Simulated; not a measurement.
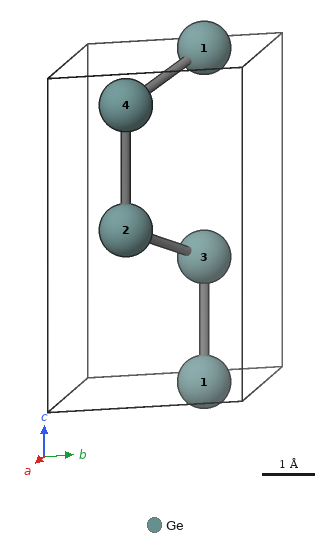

Figure 1. The structure (ball-and-stick view of the cell of the calculation, seen slightly off an axis; atoms are numbered from 1 in the order of the input).

**Single-point calculation, with input and output: Ge**

The run: single-point calculation of Ge (4 atoms in the cell). Method and program: independent-particle optics of r2SCAN bands, plane waves, PAW, no spin polarisation.

The structure was built on a prototype by a generator. The geometry comes from this level: r2SCAN. Figures and captions count atoms from 1; the log counts them from 0 in places.

### Output
```
Engine: dft, aarch64-unknown-linux-gnu
Pseudopotentials: kind: paw
Pseudopotential: Ge, paw, valence charge 14, recommended cutoff 500 eV (meta_gga), Ge.paw
Functional definition: r2SCAN
  parameter k0 = 0.174
  parameter k1 = 0.065
  parameter a1 = 4.9479
  exchange = r2scan_x(k0 = k0, k1 = k1, a1 = a1)
  correlation = r2scan_c
Crystal: 4 atoms, lattice volume = 91.244 Å³
Basis set: ecut = 500 eV, 2311 PW (Γ), exchange–correlation on 120×120×200 points (64 copies of the dense FFT grid, shifted against one another)
Bands: 34, of which v1, the nominal top of the filled ones, is band 28 counted from 1 (27 counted from 0)
Symmetry: 24 space group operations
Space group: P63/mmc (ITA 194), of the structure as read, at distance tolerance 4.5e-5 Å
k-points: 21 of 144
Non-local potential: Ge, projectors of the file, l = 0: 2, l = 1: 2, l = 2: 3, l = 3: 1
PAW form: soft (Blöchl's): semilocal exchange-correlation on the pseudo side does not see the compensation charge
PAW frozen core: Ge, regenerated for the run's functional (the file was generated under x = pbe(κ = 0.804, μ = 0.2195149727645171), c = pbe(β = 0.06672455060314922))
PAW one-centre angular grid: Ge, 590 points (default); XC on 160 Gauss nodes
Initial density: superposition of atomic densities (neutral atoms: chi_scale 0, normalization atom), corrected by the library's trained network
Initial wavefunctions: pseudopotential atomic-orbital guess
Functional: x = r2scan, c = r2scan; τ floored in thin density (d = 2e-4 eV/Å³)
SCF iter   1: F=—  HF=-17211.499648 eV  |F-HF|=—  |Δ(HF+E_count)|=         —  Δρ=6.65e-3  dr2=1.35e-2  dr2_τ=9.06e-3  ethr=1.77e-3  ⟨swp⟩=6.5  Hψ=2678  notcnv=0
preconditioner: auto → Resta (q_TF=auto, 2.515 Å⁻¹)  ε∞=2.5  [insulator: Δε(μ)=0.046 eV  Ē_g=23.514 eV  σ=0.020 eV  W_gap=0.50  n_scr=22 (ndim 8)  ℏωp=29.1 eV  f_vac=0.073  D(μ)=0.35/eV (n_scr^D=0)  ε∞_Penn≈2.5]
SCF iter   2: F=—  HF=-17211.519218 eV  |F-HF|=—  |Δ(HF+E_count)|=   1.96e-2  Δρ=1.85e-3  dr2=1.29e-3  dr2_τ=4.91e-5  ethr=2.42e-5  ⟨swp⟩=2.8  Hψ=1599  notcnv=0  defer=28
SCF iter   3: F=—  HF=-17211.519355 eV  |F-HF|=—  |Δ(HF+E_count)|=   1.38e-4  Δρ=1.30e-3  dr2=5.68e-4  dr2_τ=5.79e-6  ethr=2.31e-6  ⟨swp⟩=2.0  Hψ=1106  notcnv=0  defer=28
SCF iter   4: F=—  HF=-17211.519458 eV  |F-HF|=—  |Δ(HF+E_count)|=   1.03e-4  Δρ=5.02e-5  dr2=2.22e-6  dr2_τ=8.32e-8  ethr=1.01e-6  ⟨swp⟩=2.1  Hψ=812  notcnv=0  defer=28
SCF iter   5: F=—  HF=-17211.519455 eV  |F-HF|=—  |Δ(HF+E_count)|=   3.05e-6  Δρ=2.03e-5  dr2=3.05e-7  dr2_τ=4.28e-9  ethr=3.96e-9  ⟨swp⟩=2.0  Hψ=1275  notcnv=0  defer=28
SCF iter   6: F=—  HF=-17211.519455 eV  |F-HF|=—  |Δ(HF+E_count)|=   1.15e-7  Δρ=2.46e-6  dr2=6.69e-9  dr2_τ=1.36e-10  ethr=5.44e-10  ⟨swp⟩=2.0  Hψ=1274  notcnv=0  defer=28
SCF iter   7: F=—  HF=-17211.519455 eV  |F-HF|=—  |Δ(HF+E_count)|=   1.67e-9  Δρ=6.53e-7  dr2=2.72e-10  dr2_τ=3.78e-12  ethr=1.20e-11  ⟨swp⟩=2.0  Hψ=1275  notcnv=0  defer=28
SCF iter   8: F=—  HF=-17211.519455 eV  |F-HF|=—  |Δ(HF+E_count)|=  1.67e-10  Δρ=1.33e-7  dr2=1.22e-11  dr2_τ=9.62e-14  ethr=1.00e-12  ⟨swp⟩=2.0  Hψ=751  notcnv=0  defer=28
SCF iter   9: F=-17211.519455 eV  HF=-17211.519455 eV  |F-HF|=7.28e-12  |Δ(HF+E_count)|=  3.64e-12  Δρ=2.13e-8  dr2=3.04e-13  dr2_τ=6.21e-15  ethr=1.00e-12  ⟨swp⟩=6.6  Hψ=1729  notcnv=0
SCF 1 converged in 9 iterations: F = -17211.519455 eV  dr2 = 3.04e-13
  greatest PAW one-centre occupation: 0.998 electrons in one spin orbital (limit 2), on the Ge atom at site 3 (counted from 0), in its partial waves of l = 2
```

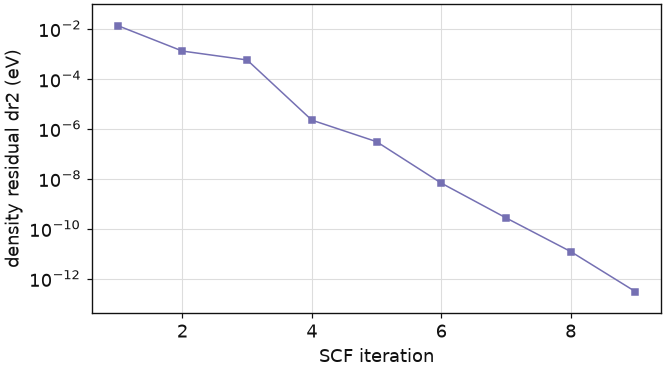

Figure 2. Convergence of the self-consistent field: density residual dr2 against the SCF iteration. The residual falls at every step.

```
NSCF: frozen V_eff on 21 k-points
Optics k sum: 0 of 21 k-points
Optics k sum: 2 of 21 k-points
Optics k sum: 3 of 21 k-points
Optics k sum: 4 of 21 k-points
Optics k sum: 5 of 21 k-points
Optics k sum: 6 of 21 k-points
Optics k sum: 7 of 21 k-points
Optics k sum: 8 of 21 k-points
Optics k sum: 9 of 21 k-points
Optics k sum: 10 of 21 k-points
Optics k sum: 11 of 21 k-points
Optics k sum: 12 of 21 k-points
Optics k sum: 13 of 21 k-points
Optics k sum: 14 of 21 k-points
Optics k sum: 15 of 21 k-points
Optics k sum: 16 of 21 k-points
Optics k sum: 17 of 21 k-points
Optics k sum: 18 of 21 k-points
Optics k sum: 19 of 21 k-points
Optics k sum: 20 of 21 k-points
Optics k sum: 21 of 21 k-points
Optics k sum: 0 of 21 k-points
Optics k sum: 2 of 21 k-points
Optics k sum: 3 of 21 k-points
Optics k sum: 4 of 21 k-points
Optics k sum: 5 of 21 k-points
Optics k sum: 6 of 21 k-points
Optics k sum: 7 of 21 k-points
Optics k sum: 8 of 21 k-points
Optics k sum: 9 of 21 k-points
Optics k sum: 10 of 21 k-points
Optics k sum: 11 of 21 k-points
Optics k sum: 12 of 21 k-points
Optics k sum: 13 of 21 k-points
Optics k sum: 14 of 21 k-points
Optics k sum: 15 of 21 k-points
Optics k sum: 16 of 21 k-points
Optics k sum: 17 of 21 k-points
Optics k sum: 18 of 21 k-points
Optics k sum: 19 of 21 k-points
Optics k sum: 20 of 21 k-points
Optics k sum: 21 of 21 k-points
Optics k sum: 0 of 21 k-points
Optics k sum: 2 of 21 k-points
Optics k sum: 3 of 21 k-points
Optics k sum: 4 of 21 k-points
Optics k sum: 5 of 21 k-points
Optics k sum: 6 of 21 k-points
Optics k sum: 7 of 21 k-points
Optics k sum: 8 of 21 k-points
Optics k sum: 9 of 21 k-points
Optics k sum: 10 of 21 k-points
Optics k sum: 11 of 21 k-points
Optics k sum: 12 of 21 k-points
Optics k sum: 13 of 21 k-points
Optics k sum: 14 of 21 k-points
Optics k sum: 15 of 21 k-points
Optics k sum: 16 of 21 k-points
Optics k sum: 17 of 21 k-points
Optics k sum: 18 of 21 k-points
Optics k sum: 19 of 21 k-points
Optics k sum: 20 of 21 k-points
Optics k sum: 21 of 21 k-points
Optics k sum: 0 of 21 k-points
Optics k sum: 2 of 21 k-points
Optics k sum: 3 of 21 k-points
Optics k sum: 4 of 21 k-points
Optics k sum: 5 of 21 k-points
Optics k sum: 6 of 21 k-points
Optics k sum: 7 of 21 k-points
Optics k sum: 8 of 21 k-points
Optics k sum: 9 of 21 k-points
Optics k sum: 10 of 21 k-points
Optics k sum: 11 of 21 k-points
Optics k sum: 12 of 21 k-points
Optics k sum: 13 of 21 k-points
Optics k sum: 14 of 21 k-points
Optics k sum: 15 of 21 k-points
Optics k sum: 16 of 21 k-points
Optics k sum: 17 of 21 k-points
Optics k sum: 18 of 21 k-points
Optics k sum: 19 of 21 k-points
Optics k sum: 20 of 21 k-points
Optics k sum: 21 of 21 k-points
WARN: output.optics: on 1 of the rows wanted, those up to 12.000 eV, the energy-loss function is not bounded in the bands left out, and is left empty along some axis. In full: what the bands over the 57 summed would add to eps1, eps2 and the energy-loss function is held between a lower and an upper bound (6 Lanczos steps). eps1, eps2 and their loss function (loss_summed_bands) are given on every row as the summed bands alone make them. Along an axis, on a row where the two bounds hold the loss function to about 1 % of the greater of itself and 0.5 % of |1/eps|, its cell (loss_completed) is given, with the completed eps1 and eps2 that it is formed of (a cell that is left empty reads nan in the table and null in the record). The two bounds hold it so along every axis on 239 of the 240 rows up to 12.000 eV; on the other 1, the lowest at 0.050 eV, those cells are left empty along some axis; the steps ended with no row wanted left that a further step could bound, as where the summed bands' own error is too great, or, of a sum inside the cells of its k-points, where these part, or are assumed to part, too far in what the bands left out add (a denser output.optics.nscf_kmesh narrows that). The run works to bound the rows up to 12.000 eV and no higher ones: a peak of the loss function over that energy may be left empty with no warning. To have the run work for it, set output.optics.bands.spectra_wanted_up_to to a higher energy. perfect_screening_sum, loss_f_sum_n_eff and, beside carriers, perfect_screening_limit are those of loss_summed_bands: over the bounded function the two sums would run over rows that are not all bounded, and lack what the bands left out lay past the top of the energy grid. Bounded is said of the bands left out alone, which are those that the basis at basis.ecutwfc holds: it says nothing of that cutoff, of the k-point mesh, of what the sum inside its cells errs by (eps2_relative_error), of the factors of all_electron_strengths, nor of how far the SCF is converged. The bands left out are taken at the k-points, and what their mean over the points' cells stands off that by is in neither bound: the run's estimate of it, which the test of a row counts in, is 0.01 % of |eps| at the most among the values given; where the mean stood off by over 0.5 % the points' spread read 0.1 to 3 times that
SCF converged after 9 iterations
Free energy (F): -17211.519455 eV
Harris-Foulkes:  -17211.519455 eV  (|F-HF|=7.28e-12)
Internal energy: -17211.519164 eV  (E = F + TS)
E sigma→0 (E₀):  -17211.519309 eV
Entropy (-TS):   -0.000291 eV (-0.073 meV/atom)
Fermi energy:    8.505032 eV
--- Per-component energies (eV) ---
  E_band       = -640.067332
  E_kinetic    = 444.121348
  E_local      = -9924.957826  (includes V_loc(G=0)·N_el)
  E_nonlocal   = 1680.319707
  E_hartree    = 4360.067645
  E_xc         = -276.353230
  E_vxc        = -271.536834  (∫ρ·V_xc dr)
  E_paw        = -8136.948595  (= ΣΔE_a)
  E_vpaw       = -1303.381811  (= ΣTr[D̂ρ^β])
  E_aug_tail   = 0.000066  (compensation charges beyond the density's cutoff)
  E_vtau       = 15.232752  (kinetic-family band-sum trace: ∫τ·v_τ [+ j·A + Jᵃ·Aᵃ] dr)
  E_ewald      = -5353.425215
  E_core_change = -4.343063  (= ΣΔE_core)
  E_smearing   = -0.000291  (= −TS)
  E_closure    = 0.000000  (closes the sum)
  Σ components = -17211.519455   (vs F -17211.519455, Δ=0.00e0)
--- Band table (eV; the first three rows and the last of 21) ---
  k-point 0: bands = ["-17.1610", "-17.1610", "-17.1241", "-17.1201", "-17.1201", "-17.1102", "-17.0935", "-17.0935", "-17.0371", "-17.0371", "-16.9051", "-16.9051", "-16.8969", "-16.8801", "-16.8741", "-16.8741", "-16.8504", "-16.8504", "-16.8230", "-16.8230", "-4.9695", "-2.8190", "0.4589", "6.7710", "6.7710", "8.1730", "8.4578", "8.4578", "8.5364", "8.7525", "10.7610", "10.7610", "11.2837", "13.1706"]
  k-point 1: bands = ["-17.1565", "-17.1565", "-17.1294", "-17.1294", "-17.1214", "-17.1115", "-17.0830", "-17.0830", "-17.0453", "-17.0453", "-16.8993", "-16.8993", "-16.8952", "-16.8832", "-16.8775", "-16.8775", "-16.8464", "-16.8464", "-16.8269", "-16.8269", "-4.7724", "-3.3681", "1.4084", "5.8591", "6.9445", "6.9445", "8.0797", "8.0797", "8.7408", "9.9657", "11.1499", "11.1499", "11.9035", "12.7511"]
  k-point 2: bands = ["-17.1446", "-17.1446", "-17.1446", "-17.1446", "-17.1158", "-17.1158", "-17.0638", "-17.0638", "-17.0638", "-17.0638", "-16.8899", "-16.8899", "-16.8873", "-16.8873", "-16.8873", "-16.8873", "-16.8366", "-16.8366", "-16.8366", "-16.8366", "-4.2013", "-4.2013", "3.4185", "3.4185", "7.4295", "7.4295", "7.4295", "7.4295", "9.3214", "9.3214", "11.9291", "11.9291", "11.9291", "11.9291"]
  k-point 20: bands = ["-17.1766", "-17.1766", "-17.1555", "-17.1555", "-17.0858", "-17.0858", "-17.0156", "-17.0156", "-16.9886", "-16.9886", "-16.9713", "-16.9713", "-16.9336", "-16.9336", "-16.9031", "-16.9031", "-16.8276", "-16.8276", "-16.7976", "-16.7976", "-1.7109", "-1.7109", "-0.1045", "-0.1045", "3.8965", "3.8965", "6.2058", "6.2058", "9.8798", "9.8798", "12.7774", "12.7774", "14.5375", "14.5375"]
```

### File v_z.tsv
```
# z_ang	v_es[eV]	v_tot[eV]
# format = dft-planar-average/11
# xc	r2scan
# density_cutoff_ev	2000
# datasets	Ge=:simpson_from_first_knot:soft:shift=0
# lattice	3.997615211	-0.000000000	0.000000000
# lattice	-1.998807605	3.462036327	0.000000000
# lattice	0.000000000	0.000000000	6.592819519
# sites	4
# site	32	0.000000000	2.308024218	0.002436700
# site	32	1.998807605	1.154012109	3.298846459
# site	32	0.000000000	2.308024218	2.469870620
# site	32	1.998807605	1.154012109	5.766280379
0.000000	5.851268e-1	-1.114499e1
0.131856	1.678078e0	-9.501639e0
0.263713	2.811384e0	-7.772072e0
0.395569	4.051094e0	-5.833360e0
0.527426	5.394485e0	-3.715638e0
0.659282	6.813968e0	-1.581335e0
0.791138	8.208334e0	3.707389e-1
0.922995	9.333283e0	1.869165e0
1.054851	1.000458e1	2.682296e0
1.186708	1.028823e1	3.150542e0
1.318564	1.024807e1	3.066884e0
1.450420	9.878242e0	2.524225e0
1.582277	9.091891e0	1.561159e0
1.714133	7.873775e0	-9.025106e-2
1.845989	6.454839e0	-2.104975e0
1.977846	5.050417e0	-4.253778e0
2.109702	3.730047e0	-6.340742e0
2.241559	2.520435e0	-8.217474e0
2.373415	1.401986e0	-9.923059e0
2.505271	3.240132e-1	-1.152027e1
2.637128	-5.665353e-1	-1.275662e1
2.768984	-1.088834e0	-1.347966e1
2.900841	-1.224730e0	-1.365833e1
3.032697	-9.960230e-1	-1.335274e1
3.164553	-3.740300e-1	-1.249117e1
3.296410	5.851268e-1	-1.114499e1
3.428266	1.678078e0	-9.501639e0
3.560123	2.811384e0	-7.772072e0
3.691979	4.051094e0	-5.833360e0
3.823835	5.394485e0	-3.715638e0
3.955692	6.813968e0	-1.581335e0
4.087548	8.208334e0	3.707389e-1
4.219404	9.333283e0	1.869165e0
4.351261	1.000458e1	2.682296e0
4.483117	1.028823e1	3.150542e0
4.614974	1.024807e1	3.066884e0
4.746830	9.878242e0	2.524225e0
4.878686	9.091891e0	1.561159e0
5.010543	7.873775e0	-9.025106e-2
5.142399	6.454839e0	-2.104975e0
5.274256	5.050417e0	-4.253778e0
5.406112	3.730047e0	-6.340742e0
5.537968	2.520435e0	-8.217474e0
5.669825	1.401986e0	-9.923059e0
5.801681	3.240132e-1	-1.152027e1
5.933538	-5.665353e-1	-1.275662e1
6.065394	-1.088834e0	-1.347966e1
6.197250	-1.224730e0	-1.365833e1
6.329107	-9.960230e-1	-1.335274e1
6.460963	-3.740300e-1	-1.249117e1
```

The run was set up as follows.

### The input
```yaml
crystal:
  lattice:
    - [3.9976152109, 0.0, 0.0]
    - [-1.9988076054, 3.4620363272, 0.0]
    - [0.0, 0.0, 6.5928195187]
  atoms:
    - { symbol: Ge, position: [0.3333333333, 0.6666666667, 0.000369599] }
    - { symbol: Ge, position: [0.6666666667, 0.3333333333, 0.500369599] }
    - { symbol: Ge, position: [0.3333333333, 0.6666666667, 0.374630401] }
    - { symbol: Ge, position: [0.6666666667, 0.3333333333, 0.874630401] }
kpoints:
  mp_grid: { grid: [6, 6, 4] }
hamiltonian:
  xc: r2scan
scf:
  occupations: { method: fermi_dirac, width: 0.02 }
output:
  optics:
    e_range: [0, 12]
    de: 0.05
    sigma: 0.1
    bands: { spectra_wanted_up_to: 12 }
  write_density: true
  write_potential: true
  elf: true
  volumetric_format: npy
```

Launched with:
```bash
dft run input.yaml --threads 4 --pin off --max-ram 3686MiB --backend cpu --events-out ev --progress --plain --runs-dir out
```

### Results in brief

| quantity | value |
| --- | --- |
| outcome | converged |
| space group (tolerance 0.01 Å) | P6₃/mmc (194) |
| electrons treated | 56 |
| free energy | −17211.5195 eV |
| Fermi energy | 8.505 eV |
| band gap | 0.08 eV |
| hardware | 4 threads of Arm Neoverse V1, 24 GiB of memory available, shared host |
| wall time | 1.9 min (CPU time 6.3 min) |
| peak memory | 0.98 GiB |

Notes on the run: the optical spectrum is taken on partly filled bands.
